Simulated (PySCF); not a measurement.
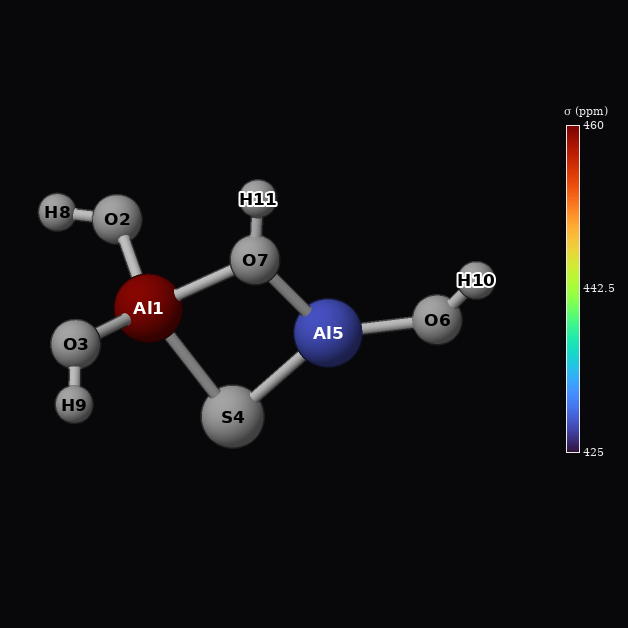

Atoms are coloured by their isotropic NMR shieldings (Al only, the others grey). Computed geometry: PBE0-D3(BJ)/def2-SVP optimisation. No frequency run is at hand to confirm it as a minimum. Properties computed with GIAO PBE/pcSseg-1 (pcSseg-2 on Al) NMR shielding, non-relativistic, gas phase (PySCF 2.14.0).

Give the isotropic NMR shieldings of the Al atoms atom by atom.

```csv
atom,σ (ppm)
Al1,459.6
Al5,427.9
```

The PBE/pcSseg-1 Al:pcSseg-2 NMR shielding run behind this (11 atoms in its input) needed 26 s of wall time on one thread of Arm Neoverse V2, with a peak memory of 0.98 GiB. The host was shared with other jobs.
